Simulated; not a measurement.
# Ru/BeO/Ir: conductance for both polarities, part 4 of 7

Wanted: the change of resistance of Ru/BeO/Ir with the barrier's polarity. The lower electrode is Ru hcp(0001), the upper one Ir fcc(111); the barrier is BeO wurtzite(0001) (whole bilayers). In the first transport cell, after relaxation, the nearest pair of electrode and barrier is Ru–O at 2.14 Å, along the normal, at the lower face and Ir–Be at 2.51 Å, along the normal, at the upper one. All share a net of side 2.71 Å, which strains the lower electrode by -0.4 %, the upper one by -1.0 % and the barrier by +0.0 %, against typed lattice constants near PBE's. The first steps treat the bulk electrodes alone.

PBE DFT, plane waves, PAW files (the session's first sound run).

So far, transmission at the Fermi level (a spin, zone mean): step 5 (T(E) of the junction, polarity O face on the lower …) 6.2e-5. Also channels of the lower lead: step 5 1.41.

## Step 6: Conductance, polarity O face on the lower electrode, gap between the electrodes 11.76 Å

Level of this step: PBE DFT, plane waves, PAW files; ballistic transmission by layer matching between semi-infinite leads.

The conductance needs T(E) within ten thermal energies of the Fermi level, on steps under 1.5 kT, and a finer mesh (36×36), since the current can rest on few wavevectors.

Contents of input.yaml:

```yaml
crystal:
  lattice:
    - [2.71, 0.0, 0.0]
    - [-1.355, 2.3469288443, 0.0]
    - [0.0, 0.0, 62.9146453273]
  atoms:
    - { symbol: Ru, position: [0.33333333, 0.66666667, 0.1112618527] }
    - { symbol: Ru, position: [0.0, 0.0, 0.1454865974] }
    - { symbol: Ru, position: [0.33333333, 0.66666667, 0.1797113422] }
    - { symbol: Ru, position: [0.0, 0.0, 0.2139360869] }
    - { symbol: Ru, position: [0.33333333, 0.66666667, 0.2481608317] }
    - { symbol: Ru, position: [0.0, 0.0, 0.2823855764] }
    - { symbol: Ru, position: [0.33333333, 0.66666667, 0.3166103212] }
    - { symbol: Ru, position: [0.0, 0.0, 0.3508350659] }
    - { symbol: Ru, position: [0.33333333, 0.66666667, 0.3850598107] }
    - { symbol: Ru, position: [0.0, 0.0, 0.4192845554] }
    - { symbol: Ru, position: [0.33333333, 0.66666667, 0.4520517275] }
    - { symbol: O, position: [0.33333333, 0.66666667, 0.486059437] }
    - { symbol: Be, position: [0.66666667, 0.33333333, 0.4938066884] }
    - { symbol: O, position: [0.66666667, 0.33333333, 0.5206606652] }
    - { symbol: Be, position: [0.33333333, 0.66666667, 0.5289631212] }
    - { symbol: O, position: [0.33333333, 0.66666667, 0.5556666476] }
    - { symbol: Be, position: [0.66666667, 0.33333333, 0.5639679121] }
    - { symbol: O, position: [0.66666667, 0.33333333, 0.5907355215] }
    - { symbol: Be, position: [0.33333333, 0.66666667, 0.5990344077] }
    - { symbol: Ir, position: [0.33333333, 0.66666667, 0.6389116611] }
    - { symbol: Ir, position: [0.66666667, 0.33333333, 0.6743946411] }
    - { symbol: Ir, position: [0.0, 0.0, 0.7101185588] }
    - { symbol: Ir, position: [0.33333333, 0.66666667, 0.7458424765] }
    - { symbol: Ir, position: [0.66666667, 0.33333333, 0.7815663942] }
    - { symbol: Ir, position: [0.0, 0.0, 0.8172903119] }
    - { symbol: Ir, position: [0.33333333, 0.66666667, 0.8530142296] }
    - { symbol: Ir, position: [0.66666667, 0.33333333, 0.8887381473] }
kpoints:
  mp_grid: { grid: [12, 12, 1] }
scf:
  occupations: { method: fermi_dirac, width: 0.1 }
  max_iter: 150
hamiltonian:
  xc: pbe
output:
  transmission:
    kmesh: [36, 36]
    e_range: [-0.26, 0.27]
    de: 0.0375
    leads: [[4, 6], [23, 24]]
```

Command:

```console
> dft run input.yaml --threads 4 --pin off --max-ram 12288MiB --backend cpu --events-out ev --progress --plain --runs-dir out
```

Numbers of over 12 decimals in the logs are rounded to 6 here.

The log of the run:

```text
[...]
Crystal: 27 atoms, lattice volume = 400.148 Å³
Basis set: ecut = 420 eV, 7909 PW (Γ)
Bands: 207, of which v1, the nominal top of the filled ones, is band 172 counted from 1 (171 counted from 0)
Symmetry: 6 space group operations
[...]
k-points: 19 of 144 (time reversal used)
[...]
SCF iter   1: F=—  HF=-162798.175107 eV  |F-HF|=—  |Δ(HF+E_count)|=         —  Δρ=2.91e-2  dr2=4.58e2  ethr=1.77e-3  ⟨swp⟩=7.2  Hψ=16073  notcnv=0  defer=67
[...]
SCF iter  10: F=-162797.198014 eV  HF=-162797.198014 eV  |F-HF|=1.61e-8  |Δ(HF+E_count)|=   1.22e-8  Δρ=1.60e-6  dr2=2.70e-8  ethr=2.91e-11  ⟨swp⟩=11.1  Hψ=11755  notcnv=0
SCF 1 converged in 10 iterations: F = -162797.198014 eV  dr2 = 2.70e-8
[...]
transmission: 775 of 7747 steps passed
transmission: 1550 of 7747 steps passed
[...]
transmission: 7747 of 7747 steps passed
SCF converged after 10 iterations
Free energy (F): -162797.198014 eV
[...]
Internal energy: -162796.634356 eV  (E = F + TS)
E sigma→0 (E₀):  -162796.916185 eV
Entropy (-TS):   -0.563658 eV (-20.876 meV/atom)
Fermi energy:    16.197322 eV
[...]
--- Band table (eV; the first three rows and the last of 19) ---
  k-point 0: bands = [... 168 lower, 15.0236, 15.1504, 15.1504, 15.1950, 15.1950, 15.1985, 15.4228, 15.4228, ... 31 higher]
  k-point 1: bands = [... 168 lower, 14.8956, 14.9086, 14.9605, 15.0199, 15.1141, 15.1185, 15.2216, 15.2653, ... 31 higher]
  k-point 2: bands = [... 168 lower, 14.6743, 14.7924, 14.8215, 14.9163, 14.9510, 14.9939, 15.1113, 15.1779, ... 31 higher]
  k-point 18: bands = [... 168 lower, 16.4419, 16.4616, 16.5304, 16.7386, 16.7549, 16.7920, 16.7971, 16.9907, ... 31 higher]
--- Transmission ---
  basis      : 55 plane waves across, 61 finite elements along
  points     : 127, standing for a mesh of 36 x 36
  filling    : by the input's occupations and mesh, since the crystals that have channels conduct as metals do. If one of these is a semiconductor, that mesh has misplaced its level
[...]
filled         : 10.5 meV over the level at which it is neutral
    channels       : 1.344136e0 a spin
    conductance    : 1.6388e15 S/m² at 300 K; may be off by some 0.0 % by where its bands' edges are placed, 3.5 % from the k-mesh, 0.4 % from the distance to neutral
    slowest decay  : 0.0530 /Å at (0.3056, 0.0000)
[...]
filled         : 22.5 meV under the level at which it is neutral
    channels       : 1.575617e0 a spin
[...]
slowest decay  : 0.0071 /Å at (0.3889, 0.2222)
  junction   : crystal 0 to crystal 1, 18.14 to 47.35 Å
    transmission   : 5.081465e-5 a spin
    conductance    : 6.4274e10 S/m² at 300 K (7.4720e10 on every other point, 6.5595e10 on every other energy)
    error estimate : 2.1 % from the energy spacing and 3.5 % from band edges of the leads and from resonances (wavevectors taken as independent; lower de), 26.2 % from the k-mesh, 108.9 % from the steps of its leads' Hamiltonians or their offsets (lay more layers), 5.7 % from the distance to neutral
    resistance     : 1.5558e1 Ω µm² beyond half of each lead's own
```

Elapsed: 4.3 min, on 4 threads of Arm Neoverse V1, shared host; peak memory 2.5 GiB; 12 min of CPU time.

This step gave:

```yaml
transmission_at_the_fermi_level_a_spin_zone_mean: 5.08e-5
channels_of_the_lower_lead: 1.344
channels_of_the_upper_lead: 1.576
ballistic_conductance_of_the_lower_lead: 1.64e15 S/m²
ballistic_conductance_of_the_upper_lead: 1.93e15 S/m²
junction_conductance: 6.43e10 S/m²
error_estimates_by_source_in_the_log_s_order: 2.1, 3.5, 26.2, 108.9, 5.7 %
resistance_area_product_beyond_the_leads: 15.56 Ω um²
```

One spin. Table of transmission, zone mean by energy, zero at the Fermi level:

| energy (eV) | transmission, zone mean |
| --- | --- |
| -0.260 | 7.3e-5 |
| -0.223 | 7.5e-5 |
| -0.185 | 8.0e-5 |
| -0.147 | 1.3e-4 |
| -0.110 | 1.0e-4 |
| -0.072 | 6.0e-5 |
| -0.035 | 5.1e-5 |
| 0.003 | 5.1e-5 |
| 0.040 | 5.0e-5 |
| 0.077 | 3.7e-5 |
| 0.115 | 3.9e-5 |
| 0.152 | 5.9e-5 |
| 0.190 | 5.1e-5 |
| 0.228 | 3.7e-5 |
| 0.265 | 2.9e-5 |

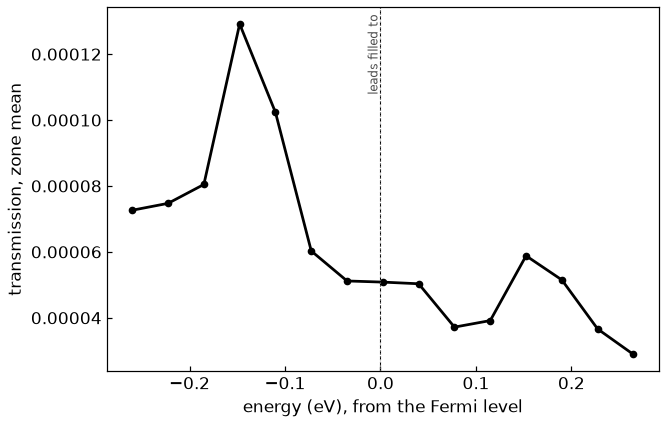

Transmission, zone mean against energy.

One spin. The open channels, zone mean by energy, zero at the Fermi level:

| energy (eV) | lower lead | upper lead |
| --- | --- | --- |
| -0.260 | 1.43 | 1.49 |
| -0.223 | 1.42 | 1.50 |
| -0.185 | 1.48 | 1.54 |
| -0.147 | 1.46 | 1.56 |
| -0.110 | 1.43 | 1.55 |
| -0.072 | 1.39 | 1.55 |
| -0.035 | 1.35 | 1.58 |
| 0.003 | 1.34 | 1.58 |
| 0.040 | 1.31 | 1.61 |
| 0.077 | 1.33 | 1.63 |
| 0.115 | 1.40 | 1.61 |
| 0.152 | 1.37 | 1.60 |
| 0.190 | 1.34 | 1.59 |
| 0.228 | 1.34 | 1.67 |
| 0.265 | 1.31 | 1.68 |

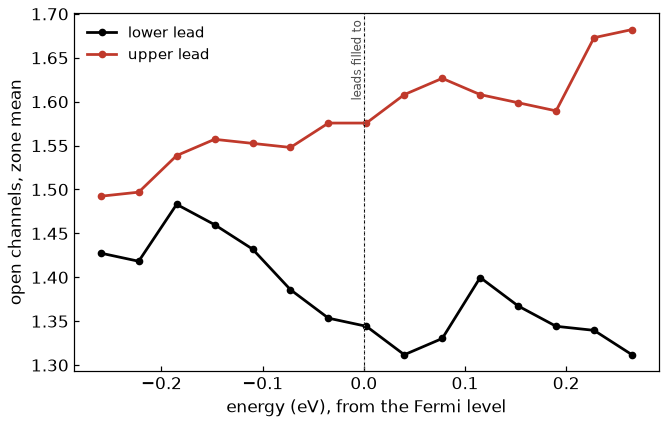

Open channels, zone mean, plotted against energy.

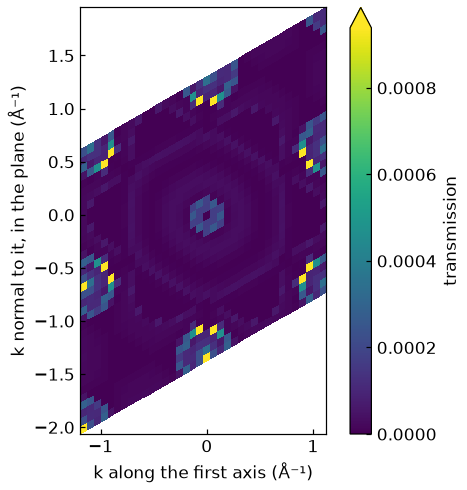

Transmission over k1 and k2. At 0.0025 eV from the Fermi level.

G = 6.4e10 S/m² (1/G = 15.6 Ω µm²). The largest error estimate is 109 %, from the leads' potential steps. In the worse lead the potential repeats within 16 meV, which the program lets pass, though it still puts 109 % of error on the junction's conductance through them. By hand, Landauer's formula with T at one energy: G = (e²/h) ΣT / A = 3.874e-5 S × 1.0e-4 / 6.360 Å² = 6.2e10 S/m², with T summed over both spins. The printed value averages T over the Fermi window and is 1.0 times this.

(Continued in part 5 of 7.)

[Logs are printed without paths, hosts, clocks, repeated set-up lines and the standing remarks that a program may print on its own settings, such as how far it seeks lower states.]

[Hosts, paths, dates, database ids (printed as entryN), source tags and the programs' standing remarks are cut or masked in the printed files.]
